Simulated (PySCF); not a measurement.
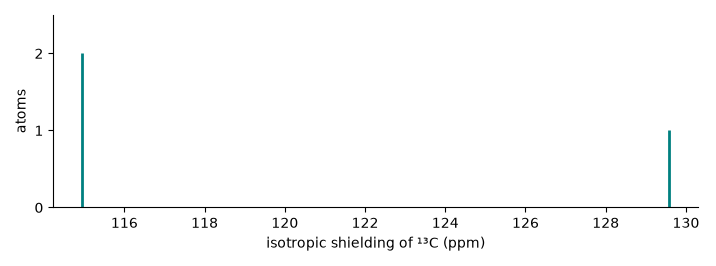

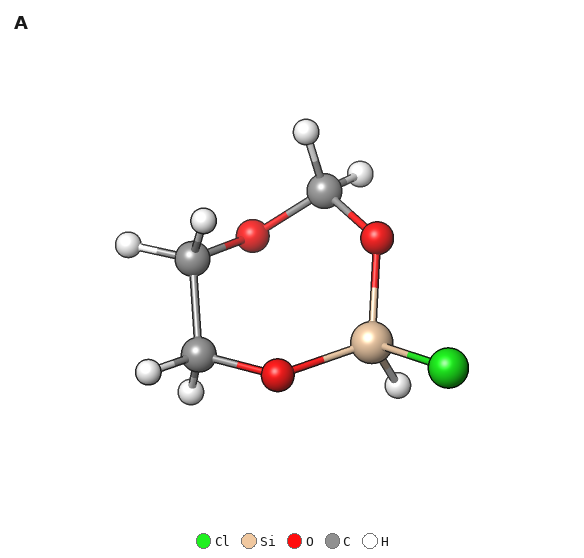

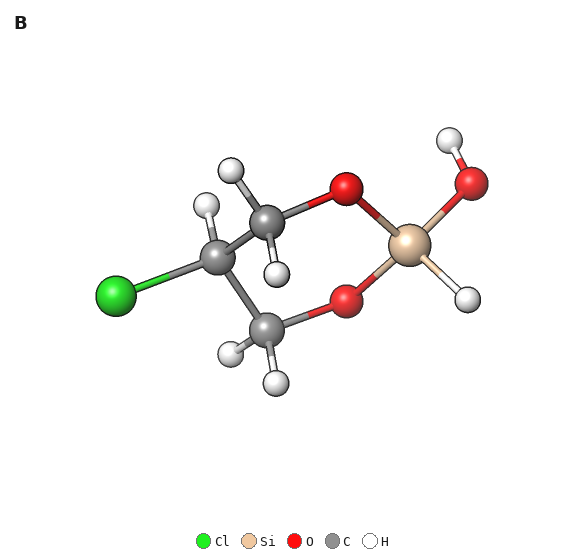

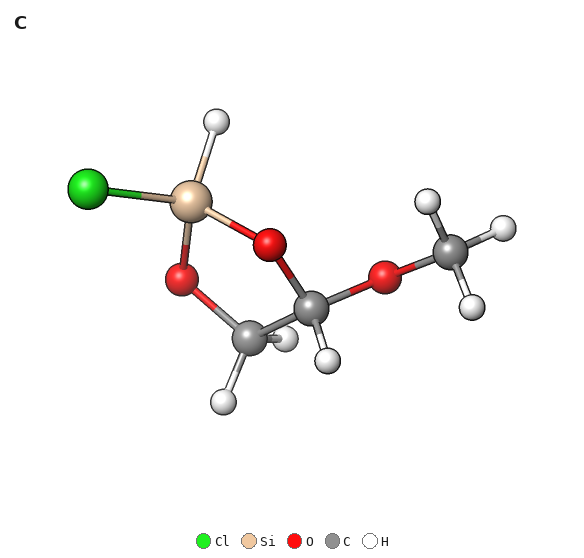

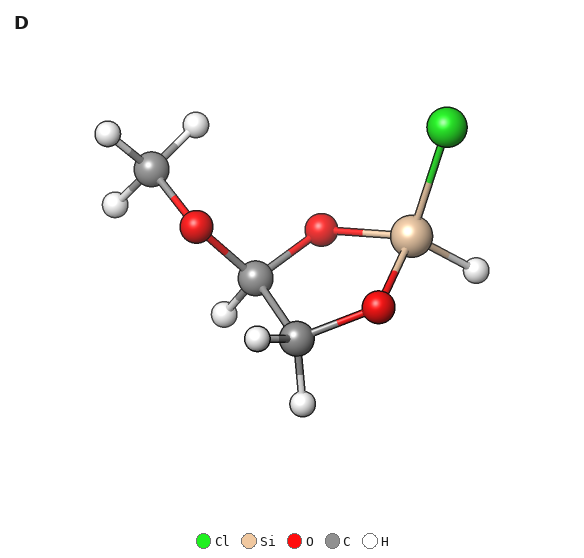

The sticks are computed shieldings of one of the molecules, for one fixed geometry (GFN2-xTB) with near-equal lines merged to their mean. Low shielding means a high chemical shift. Method: GIAO PBE0/pcSseg-1 NMR shielding, non-relativistic, gas phase (PySCF 2.14.0).

### Match the spectrum to a structure.

B, `O[Si@H]1OC[C@H](Cl)CO1`. Its 3 C atoms give lines at 115.0 (2 atoms), 129.6 ppm.

The geometry is semi-empirical. Around Si such bond lengths and angles can be off by a tenth of an ångström or more and by several degrees, and values that hang on the shape move with them.

Timing: 4 timed runs behind this (PBE0/pcSseg-1 NMR shielding; inputs of 15 atoms) took 54 to 67 s of wall time each, on one thread of Arm Neoverse N1. The hosts were shared with other jobs, which can slow a run.
